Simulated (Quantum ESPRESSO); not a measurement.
**Carriers in Cd2SeS (invented, CuAu-ordered zincblende type)**

How do electrons and holes move in Cd2SeS (invented, CuAu-ordered zincblende type)? Find the band edges, their curvature and the transport coefficients against doping.

Program: Quantum ESPRESSO 7.5. Level of theory: DFT PBE, scalar-relativistic, plane waves, GBRV ultrasoft pseudopotentials. Results are calculated unless marked as measured.

## 1. The starting structure

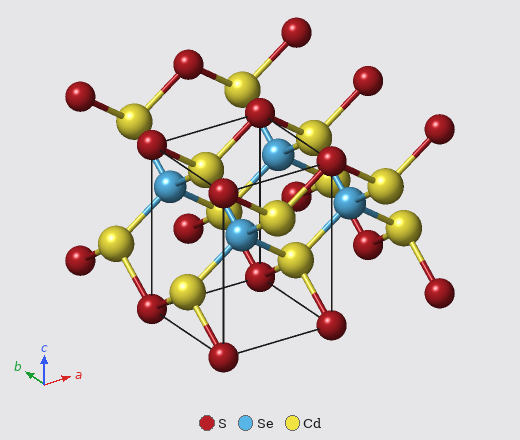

The starting structure, seen from a free direction (sulfur red, selenium blue, cadmium yellow). 2×2×1 cells are drawn. Some periodic images of atoms are drawn too.

## 2. A first look on a coarse mesh

A cheap first run: it tells metal from semiconductor and sets the mesh and the occupations of what follows.

probe.in reads:

```
&CONTROL
  calculation = 'scf'
  prefix      = 'x'
  outdir      = './tmp'
  pseudo_dir  = './pseudo'
  tprnfor     = .true.
  tstress     = .true.
  verbosity   = 'high'
/
&SYSTEM
  ibrav       = 0
  nat         = 4
  ntyp        = 3
  ecutwfc     = 40.0
  ecutrho     = 240.0
  occupations = 'smearing'
  smearing    = 'gaussian'
  degauss     = 0.01
/
&ELECTRONS
  conv_thr         = 1.0d-07
  mixing_beta      = 0.7
  electron_maxstep = 100
/
ATOMIC_SPECIES
 S      32.0600  S.upf
 Se     78.9710  Se.upf
 Cd    112.4140  Cd.upf
CELL_PARAMETERS angstrom
     4.237620000    0.000000000    0.000000000
     0.000000000    4.237620000    0.000000000
     0.000000000    0.000000000    5.992900000
ATOMIC_POSITIONS crystal
 S      0.000000000   0.000000000   0.000000000
 Se     0.500000000   0.500000000   0.500000000
 Cd     0.000000000   0.500000000   0.250000000
 Cd     0.500000000   0.000000000   0.750000000
K_POINTS automatic
 4 4 4 0 0 0
```

The run is started by

```bash
$ OMP_NUM_THREADS=1 mpirun -n 4 pw.x -nk 4 -in probe.in > probe.out
```

The log of the run:

```text
Program PWSCF v.7.5

     This program is part of the open-source Quantum ESPRESSO suite
     for quantum simulation of materials; please cite
         "P. Giannozzi et al., J. Phys.:Condens. Matter 21 395502 (2009);
         "P. Giannozzi et al., J. Phys.:Condens. Matter 29 465901 (2017);
         "P. Giannozzi et al., J. Chem. Phys. 152 154105 (2020);
     in publications or presentations arising from this work. More details at

     Message from routine setup:
     using ibrav=0 with symmetry is DISCOURAGED, use correct ibrav instead

     G-vector sticks info
     --------------------
     sticks:   dense  smooth     PW     G-vecs:    dense   smooth      PW
     Sum        1225     805    241                45695    24729    4129

     Using Slab Decomposition

     bravais-lattice index     =            0
     lattice parameter (alat)  =       8.0079  a.u.
     unit-cell volume          =     726.2358 (a.u.)^3
     number of atoms/cell      =            4
     number of atomic types    =            3
     number of electrons       =        36.00
     number of Kohn-Sham states=           22
     kinetic-energy cutoff     =      40.0000  Ry
     charge density cutoff     =     240.0000  Ry
     scf convergence threshold =      1.0E-07
     mixing beta               =       0.7000
     number of iterations used =            8  plain     mixing
     Exchange-correlation= SLA  PW   PBE  PBE
                           (   1   4   3   4   0   0   0)

     celldm(1)=   8.007941  celldm(2)=   0.000000  celldm(3)=   0.000000
     celldm(4)=   0.000000  celldm(5)=   0.000000  celldm(6)=   0.000000

     crystal axes: (cart. coord. in units of alat)
               a(1) = (   1.000000   0.000000   0.000000 )
               a(2) = (   0.000000   1.000000   0.000000 )
               a(3) = (   0.000000   0.000000   1.414214 )

     reciprocal axes: (cart. coord. in units 2 pi/alat)
               b(1) = (  1.000000  0.000000  0.000000 )
               b(2) = (  0.000000  1.000000  0.000000 )
               b(3) = (  0.000000  0.000000  0.707107 )

     PseudoPot. # 1 for S  read from file:
     ./pseudo/S.upf
     Pseudo is Ultrasoft + core correction, Zval =  6.0
     Using radial grid of  907 points,  6 beta functions with:
                l(1) =   0
                l(2) =   0
                l(3) =   1
                l(4) =   1
                l(5) =   2
                l(6) =   2
     Q(r) pseudized with  8 coefficients,  rinner =    1.300   1.300   1.300
                                                       1.300   1.300

     PseudoPot. # 2 for Se read from file:
     ./pseudo/Se.upf
     Pseudo is Ultrasoft + core correction, Zval =  6.0
     Using radial grid of  877 points,  6 beta functions with:
                l(1) =   0
                l(2) =   0
                l(3) =   1
                l(4) =   1
                l(5) =   2
                l(6) =   2
     Q(r) pseudized with  8 coefficients,  rinner =    1.300   1.300   1.300
                                                       1.300   1.300

     PseudoPot. # 3 for Cd read from file:
     ./pseudo/Cd.upf
     Pseudo is Ultrasoft + core correction, Zval = 12.0
     Using radial grid of  889 points,  6 beta functions with:
                l(1) =   0
                l(2) =   0
                l(3) =   1
                l(4) =   1
                l(5) =   2
                l(6) =   2
     Q(r) pseudized with  6 coefficients,  rinner =    1.000   1.000   1.000
                                                       1.000   1.000

     atomic species   valence    mass     pseudopotential
     S                 6.00    32.06000     S ( 1.00)
     Se                6.00    78.97100     Se( 1.00)
     Cd               12.00   112.41400     Cd( 1.00)

      8 Sym. Ops. (no inversion) found

                                    s                        frac. trans.

      isym =  1     identity

 cryst.   s( 1) = (     1          0          0      )
                  (     0          1          0      )
                  (     0          0          1      )

 cart.    s( 1) = (  1.0000000  0.0000000  0.0000000 )
                  (  0.0000000  1.0000000  0.0000000 )
                  (  0.0000000  0.0000000  1.0000000 )

      isym =  2     180 deg rotation - cart. axis [0,0,1]

 cryst.   s( 2) = (    -1          0          0      )
                  (     0         -1          0      )
                  (     0          0          1      )

 cart.    s( 2) = ( -1.0000000  0.0000000  0.0000000 )
                  (  0.0000000 -1.0000000  0.0000000 )
                  (  0.0000000  0.0000000  1.0000000 )

      isym =  3     180 deg rotation - cart. axis [1,1,0]

 cryst.   s( 3) = (     0          1          0      )
                  (     1          0          0      )
                  (     0          0         -1      )

 cart.    s( 3) = (  0.0000000  1.0000000  0.0000000 )
                  (  1.0000000  0.0000000  0.0000000 )
                  (  0.0000000  0.0000000 -1.0000000 )

      isym =  4     180 deg rotation - cart. axis [1,-1,0]

 cryst.   s( 4) = (     0         -1          0      )
                  (    -1          0          0      )
                  (     0          0         -1      )

 cart.    s( 4) = (  0.0000000 -1.0000000  0.0000000 )
                  ( -1.0000000  0.0000000  0.0000000 )
                  (  0.0000000  0.0000000 -1.0000000 )

      isym =  5     inv. 180 deg rotation - cart. axis [0,1,0]

 cryst.   s( 5) = (     1          0          0      )
[...]
cart.    s( 5) = (  1.0000000  0.0000000  0.0000000 )
[...]
isym =  6     inv. 180 deg rotation - cart. axis [1,0,0]

 cryst.   s( 6) = (    -1          0          0      )
[...]
cart.    s( 6) = ( -1.0000000  0.0000000  0.0000000 )
[...]
isym =  7     inv.  90 deg rotation - cart. axis [0,0,-1]

 cryst.   s( 7) = (     0          1          0      )
                  (    -1          0          0      )
                  (     0          0         -1      )

 cart.    s( 7) = (  0.0000000 -1.0000000  0.0000000 )
                  (  1.0000000  0.0000000  0.0000000 )
                  (  0.0000000  0.0000000 -1.0000000 )

      isym =  8     inv.  90 deg rotation - cart. axis [0,0,1]

 cryst.   s( 8) = (     0         -1          0      )
                  (     1          0          0      )
                  (     0          0         -1      )

 cart.    s( 8) = (  0.0000000  1.0000000  0.0000000 )
                  ( -1.0000000  0.0000000  0.0000000 )
[...]
4.4297   4.6258   8.4980   8.5507  11.3568  11.5489

     occupation numbers
[...]
1.0000   1.0000   0.0000   0.0000   0.0000   0.0000

          k = 0.0000-0.5000-0.3536 (  3076 PWs)   bands (ev):

[...]
occupation numbers
[...]
k = 0.2500 0.2500 0.0000 (  3087 PWs)   bands (ev):

[...]
occupation numbers
[...]
k = 0.2500 0.2500 0.1768 (  3106 PWs)   bands (ev):

[...]
occupation numbers
[...]
k = 0.2500 0.2500-0.3536 (  3108 PWs)   bands (ev):

[...]
occupation numbers
[...]
k = 0.2500-0.5000 0.0000 (  3106 PWs)   bands (ev):

[...]
occupation numbers
[...]
k = 0.2500-0.5000 0.1768 (  3114 PWs)   bands (ev):

[...]
occupation numbers
[...]
k = 0.2500-0.5000-0.3536 (  3112 PWs)   bands (ev):

[...]
occupation numbers
[...]
k =-0.5000-0.5000 0.0000 (  3144 PWs)   bands (ev):

[...]
occupation numbers
[...]
1.0000   1.0000   0.0000   0.0000   0.0000   0.0000

          k =-0.5000-0.5000 0.1768 (  3100 PWs)   bands (ev):

    -6.8894  -6.3444  -2.3125  -2.3125  -2.2997  -2.2297  -2.1945  -2.1945
    -2.0581  -2.0581  -1.6485  -1.6425   1.3388   1.3388   3.2391   3.2693
     3.2747   3.2747   9.2118   9.4667   9.7651   9.7651

     occupation numbers
     1.0000   1.0000   1.0000   1.0000   1.0000   1.0000   1.0000   1.0000
     1.0000   1.0000   1.0000   1.0000   1.0000   1.0000   1.0000   1.0000
     1.0000   1.0000   0.0000   0.0000   0.0000   0.0000

          k =-0.5000-0.5000-0.3536 (  3128 PWs)   bands (ev):

    -6.8899  -6.3451  -2.3327  -2.3110  -2.3110  -2.2667  -2.1460  -2.1460
    -2.0972  -2.0972  -1.5805  -1.5733   1.3797   1.3797   3.0593   3.1060
     3.1089   3.1089  10.3343  10.3663  10.3663  10.8542

     occupation numbers
     1.0000   1.0000   1.0000   1.0000   1.0000   1.0000   1.0000   1.0000
     1.0000   1.0000   1.0000   1.0000   1.0000   1.0000   1.0000   1.0000
     1.0000   1.0000   0.0000   0.0000   0.0000   0.0000

     the Fermi energy is     5.6827 ev

!    total energy              =    -297.32564550 Ry
     estimated scf accuracy    <       0.00000008 Ry
     smearing contrib. (-TS)   =      -0.00000005 Ry
     internal energy E=F+TS    =    -297.32564545 Ry

     The total energy is F=E-TS. E is the sum of the following terms:
     one-electron contribution =     -81.30588001 Ry
     hartree contribution      =      67.10895423 Ry
     xc contribution           =    -116.99026551 Ry
     ewald contribution        =    -166.13845417 Ry

     convergence has been achieved in   8 iterations

     negative rho (up, down):  4.008E-02 0.000E+00

     Forces acting on atoms (cartesian axes, Ry/au):

     atom    1 type  1   force =     0.00000000    0.00000000    0.00000000
     atom    2 type  2   force =     0.00000000    0.00000000    0.00000000
     atom    3 type  3   force =     0.00000000    0.00000000   -0.02435107
     atom    4 type  3   force =     0.00000000    0.00000000    0.02435107
     The non-local contrib.  to forces
     atom    1 type  1   force =     0.00000000    0.00000000    0.00000000
     atom    2 type  2   force =     0.00000000    0.00000000    0.00000000
     atom    3 type  3   force =     0.00000000    0.00000000   -0.02654416
     atom    4 type  3   force =     0.00000000    0.00000000    0.02654416
     The ionic contribution  to forces
     atom    1 type  1   force =    -0.00000000   -0.00000000   -0.00000000
     atom    2 type  2   force =    -0.00000000   -0.00000000    0.00000000
     atom    3 type  3   force =    -0.00000000   -0.00000000    0.00000000
     atom    4 type  3   force =    -0.00000000   -0.00000000    0.00000000
     The local contribution  to forces
     atom    1 type  1   force =     0.00000000   -0.00000000    0.00000000
     atom    2 type  2   force =     0.00000000    0.00000000    0.00000000
     atom    3 type  3   force =     0.00000000    0.00000000   -0.00252018
     atom    4 type  3   force =     0.00000000    0.00000000    0.00252018
     The core correction contribution to forces
[...]
The Hubbard contrib.    to forces
     atom    1 type  1   force =     0.00000000    0.00000000    0.00000000
     atom    2 type  2   force =     0.00000000    0.00000000    0.00000000
     atom    3 type  3   force =     0.00000000    0.00000000    0.00000000
     atom    4 type  3   force =     0.00000000    0.00000000    0.00000000
     The SCF correction term to forces
     atom    1 type  1   force =    -0.00000000    0.00000000    0.00000000
     atom    2 type  2   force =    -0.00000000   -0.00000000    0.00000000
     atom    3 type  3   force =     0.00000000   -0.00000000   -0.00001010
     atom    4 type  3   force =     0.00000000    0.00000000    0.00001010

     Total force =     0.034438     Total SCF correction =     0.000014

     Computing stress (Cartesian axis) and pressure

     negative rho (up, down):  4.008E-02 0.000E+00
          total   stress  (Ry/bohr**3)                   (kbar)     P=       22.07
   0.00015529   0.00000000   0.00000000           22.84        0.00        0.00
   0.00000000   0.00015529   0.00000000            0.00       22.84        0.00
   0.00000000   0.00000000   0.00013945            0.00        0.00       20.51

     kinetic stress (kbar)   9411.41      0.00      0.00
                                0.00   9411.41      0.00
                                0.00      0.00   9406.32

     local   stress (kbar)    242.26      0.00      0.00
                                0.00    242.26      0.00
                                0.00      0.00    248.94

     nonloc. stress (kbar)    714.52     -0.00      0.00
                               -0.00    714.52      0.00
                                0.00      0.00    711.45

     hartree stress (kbar)   4531.51     -0.00     -0.00
                               -0.00   4531.51      0.00
                               -0.00      0.00   4530.45

     exc-cor stress (kbar)  12223.53      0.00      0.00
                                0.00  12223.53      0.00
                                0.00      0.00  12223.41

     corecor stress (kbar) -15882.82     -0.00     -0.00
                               -0.00 -15882.82      0.00
                               -0.00      0.00 -15882.48

     ewald   stress (kbar) -11217.57      0.00      0.00
                                0.00 -11217.57      0.00
                                0.00      0.00 -11217.57

     hubbard stress (kbar)      0.00      0.00      0.00
                                0.00      0.00      0.00
                                0.00      0.00      0.00

     DFT-D   stress (kbar)      0.00      0.00      0.00
[...]
XDM     stress (kbar)      0.00      0.00      0.00
[...]
dft-nl  stress (kbar)      0.00      0.00      0.00
                                0.00      0.00      0.00
                                0.00      0.00      0.00

     TS-vdW  stress (kbar)      0.00      0.00      0.00
                                0.00      0.00      0.00
                                0.00      0.00      0.00

     MDB     stress (kbar)      0.00      0.00      0.00
                                0.00      0.00      0.00
                                0.00      0.00      0.00

     3D-RISM stress (kbar)      0.00      0.00      0.00
                                0.00      0.00      0.00
                                0.00      0.00      0.00

     Writing all to output data dir ./tmp/x.save/ :
     XML data file, charge density, pseudopotentials, collected wavefunctions

   JOB DONE.
```

The job ended after 16 s (4 MPI ranks of Arm Neoverse N1, shared host; peak memory 0.11 GiB; 63 s of CPU time).

A gap read on the k-mesh alone can miss the band edges.

This step gave:

```yaml
free_energy: -4045.3215 eV
energy_per_atom: -1011.3304 eV
volume_per_atom: 26.90 Å³
pressure: 2.206 GPa
gap_on_the_ground_state_mesh: 0.7978 eV
```

Force by atom:

```csv
atom,x (eV/Å),y (eV/Å),z (eV/Å),size
S1,0.000,0.000,0.000,0.000
Se2,0.000,0.000,0.000,0.000
Cd3,0.000,0.000,-0.626,0.626
Cd4,0.000,0.000,0.626,0.626
```

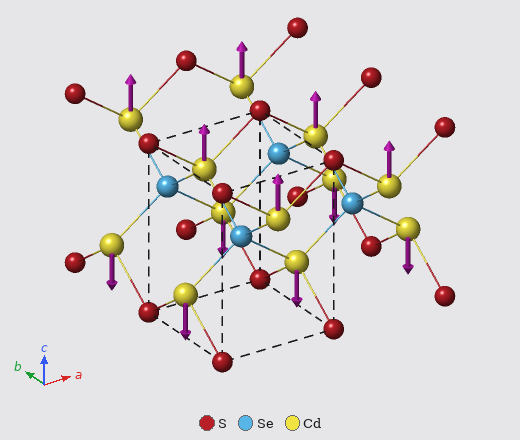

Force as arrows, the longest 0.626 eV/Å. 2×2×1 cells are drawn. Some periodic images of atoms are drawn too.

The cell starts compressed (2.2 GPa), and the mesh shows a gap of 0.80 eV.

(Continued in part 2 of 7.)

[Launcher and loader lines and one remark on files are left out of these logs.]

[Logs are printed without paths, hosts, clocks, repeated set-up lines and the standing remarks that a program may print on its own settings, such as how far it seeks lower states.]

[Hosts, paths, dates, database ids (printed as entryN), source tags and the programs' standing remarks are cut or masked in the printed files.]
